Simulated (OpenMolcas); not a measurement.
# C2H2F2 (SMILES C=C(F)F) at 6 levels

Wanted: a comparison of 6 runs (B3LYP/6-31G*, B3LYP/aug-cc-pVDZ, BLYP/aug-cc-pVDZ, PBE0/aug-cc-pVDZ, MP2/aug-cc-pVDZ, CCSD(T)/aug-cc-pVDZ) of C2H2F2. 

Program for the calculation: OpenMolcas 26.06.

### Step 1. Starting point

C2H2F2: 6 atoms, total charge 0, spin state singlet. SMILES: `C=C(F)F`. The C2–F3 distance was set to 1.707 Å, away from the relaxed value.

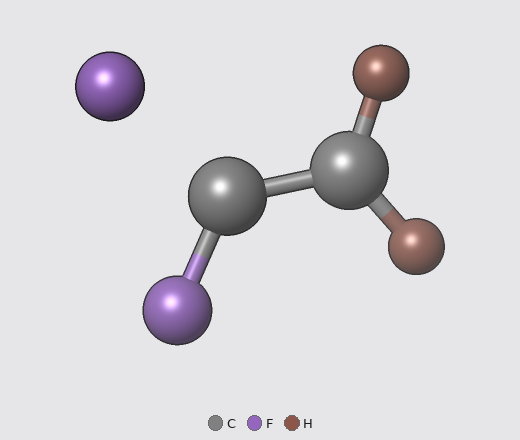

Viewed from a chosen angle; carbon grey, fluorine purple, hydrogen brown.

### Step 2. A single-point energy at B3LYP/6-31G(d) (spherical functions) (run 1)

Contents of struct.xyz:

```xyz
6

C      0.052064     0.461700    -0.900636
C      0.272964    -0.403900     0.063864
F     -0.454900    -0.363600     1.607600
F      1.087164    -1.431400    -0.013236
H      0.562164     0.351300    -1.844636
H     -0.637636     1.275500    -0.740436
```

Contents of mol.input:

```
>>> EXPORT MOLCAS_PRINT=2

&gateway
 baslib=$CurrDir
 coord=struct.xyz
 basis=6-31Gs
 group=NoSym

&seward
 gridinput
 Grid=UltraFine
 End of Grid

&scf
 ksdft=B3LYP
 thresholds=1e-10 1e-07 1e-07 1e-05
 prorbitals=1 2
```

The basis set 6-31G* is read from a file made from the Basis Set Exchange's data (not shown).

Run with:

```console
$ export MOLCAS_MEM=1860
$ pymolcas mol.input > mol.log
```

What it wrote:

```text
--- Start Module: gateway ---
[...]
--- Stop Module: gateway /rc=_RC_ALL_IS_WELL_ ---
--- Start Module: seward ---
[...]
      Basis functions           60
--- Stop Module: seward /rc=_RC_ALL_IS_WELL_ ---
--- Start Module: scf ---
[...]
       Convergence after  15 Iterations
[...]
::    Total KS-DFT energy                            -276.9978447998
[...]
      Total spin, S                                     0.0000000000
[...]
      Total electronic charge=   32.000000
      Total            charge=   -0.000000
[...]
      Dipole Moment (debye):
      Origin of the operator (angstrom)=    0.2474   -0.4963    0.2756
                   X=  4.5425E-01               Y=  8.0989E-01               Z= -2.3659E+00           Total=  2.5416E+00
      Quadrupole Moment (debye*angstrom):
[...]
--- Stop Module: scf /rc=_RC_ALL_IS_WELL_ ---
[...]
```

Wall time 11 s (1 thread of Arm Neoverse V2, shared host); peak memory 0.39 GiB.

### Step 3. A single-point energy at B3LYP/aug-cc-pVDZ (run 2)

Contents of calc.input:

```
* C2H2F2 Kohn-Sham DFT
&gateway
baslib
$CurrDir
coord
6
angstrom
C        0.052064       0.461700      -0.900636
C        0.272964      -0.403900       0.063864
F       -0.454900      -0.363600       1.607600
F        1.087164      -1.431400      -0.013236
H        0.562164       0.351300      -1.844636
H       -0.637636       1.275500      -0.740436
basis
aug-cc-pVDZ
group
NoSym
&seward
gridinput
Grid=UltraFine
End of Grid
&scf
ksdft
B3LYP
thresholds
1e-10 1e-07 1e-07 1e-05
prorbitals
0
```

The basis set aug-cc-pVDZ is read from a file made from the Basis Set Exchange's data (not shown).

Run with:

```console
$ export MOLCAS_MEM=1860
$ pymolcas calc.input > calc.log
```

What it wrote:

```text
--- Start Module: gateway ---
[...]
--- Stop Module: gateway /rc=_RC_ALL_IS_WELL_ ---
--- Start Module: seward ---
[...]
      Basis functions          110
--- Stop Module: seward /rc=_RC_ALL_IS_WELL_ ---
[...]
--- Start Module: scf ---
[...]
       Convergence after  15 Iterations
[...]
::    Total KS-DFT energy                            -277.0516474681
[...]
      Total spin, S                                     0.0000000000
[...]
      Total electronic charge=   32.000000
      Total            charge=   -0.000000
[...]
      Dipole Moment (debye):
      Origin of the operator (angstrom)=    0.2474   -0.4963    0.2756
                   X=  5.0035E-01               Y=  9.9129E-01               Z= -2.7725E+00           Total=  2.9866E+00
      Quadrupole Moment (debye*angstrom):
[...]
--- Stop Module: scf /rc=_RC_ALL_IS_WELL_ ---
[...]
```

Run time: 37 s. Hardware: 1 thread of Arm Neoverse V2, shared host; peak memory 0.65 GiB.

Runs 3 to 5 aren't shown in full; the table further down has their settings and results.

### Step 4. A single-point energy at CCSD(T)/aug-cc-pVDZ (Cholesky decomposition) (run 6)

Contents of run.inp:

```
>>> EXPORT MOLCAS_PRINT=2

&gateway
 baslib=$CurrDir
 coord
 6
 angstrom
 C        0.052064       0.461700      -0.900636
 C        0.272964      -0.403900       0.063864
 F       -0.454900      -0.363600       1.607600
 F        1.087164      -1.431400      -0.013236
 H        0.562164       0.351300      -1.844636
 H       -0.637636       1.275500      -0.740436
 basis=aug-cc-pVDZ
 group=NoSym

&seward
 high

&scf
 thresholds=1e-10 1e-07 1e-07 1e-05
 prorbitals=1

&chcc
 frozen=4
 threshold=1e-08
 maxiterations=80

&cht3
 frozen=4
```

The basis set aug-cc-pVDZ is read from a file made from the Basis Set Exchange's data (not shown).

Run with:

```console
$ export MOLCAS_MEM=1860
$ pymolcas run.inp > run.log
```

What it wrote:

```text
--- Start Module: gateway ---
[...]
--- Stop Module: gateway /rc=_RC_ALL_IS_WELL_ ---
[...]
      Basis functions          110
[...]
       Convergence after  14 Iterations
[...]
::    Total SCF energy                               -275.7028135832
[...]
      Total spin, S                                     0.0000000000
[...]
      Total electronic charge=   32.000000
      Total            charge=   -0.000000
[...]
      Dipole Moment (debye):
      Origin of the operator (angstrom)=    0.2474   -0.4963    0.2756
                   X=  4.7605E-01               Y=  1.2555E+00               Z= -3.1624E+00           Total=  3.4357E+00
      Quadrupole Moment (debye*angstrom):
[...]
--- Start Module: chcc ---
[...]
--- Stop Module: chcc /rc=_RC_ALL_IS_WELL_ ---
[...]
--- Start Module: cht3 ---
[...]
--- Stop Module: cht3 /rc=_RC_ALL_IS_WELL_ ---
[...]
```

It took 8 min on 1 thread of Arm Neoverse V2, shared host; peak memory 0.25 GiB.

### Step 5. All runs side by side

```csv
run,level,integration grid,frozen core orbitals,energy (Eh),dipole moment (D) of the reference,HOMO energy (eV),LUMO energy (eV),wall time
1,B3LYP/6-31G* (spherical functions),UltraFine,–,-276.997845,2.54,-7.92,-1.11,11 s
2,B3LYP/aug-cc-pVDZ,UltraFine,–,-277.051647,2.99,-8.44,-1.96,37 s
3,BLYP/aug-cc-pVDZ,UltraFine,–,-277.015009,2.84,-7.16,-2.78,40 s
4,PBE0/aug-cc-pVDZ,UltraFine,–,-276.763572,2.98,-8.66,-1.61,36 s
5,MP2/aug-cc-pVDZ,–,4,-276.398498,3.44,-11.75,0.83,12 s
6,CCSD(T)/aug-cc-pVDZ (Cholesky decomposition),–,4,-276.442337,3.44,-11.75,0.83,8 min
```

### Step 6. Summary of results

```
                                          quantity          value
                               run 6: total energy  -276.44234 Eh
         run 6: dipole moment (mean-field density)         3.44 D
        run 6: HOMO energy (Hartree–Fock orbitals)      -11.75 eV
        run 6: LUMO energy (Hartree–Fock orbitals)        0.83 eV
      run 6: HOMO–LUMO gap (Hartree–Fock orbitals)       12.59 eV
run 6: correlation energy (4 core orbitals frozen)     -739.5 mEh
                             run 6: (T) correction     -25.63 mEh
```

What this shows: Over runs 1, 2, 3, 4 the dipole moment (its size) runs from 2.54 D (B3LYP/6-31G*) to 2.99 D (B3LYP/aug-cc-pVDZ). Over runs 1, 2, 3, 4 the HOMO–LUMO gap runs from 4.39 eV (BLYP/aug-cc-pVDZ) to 7.05 eV (PBE0/aug-cc-pVDZ). Totals of different functionals can't be ranked against each other. All runs together took 10 min, the longest 8 min.
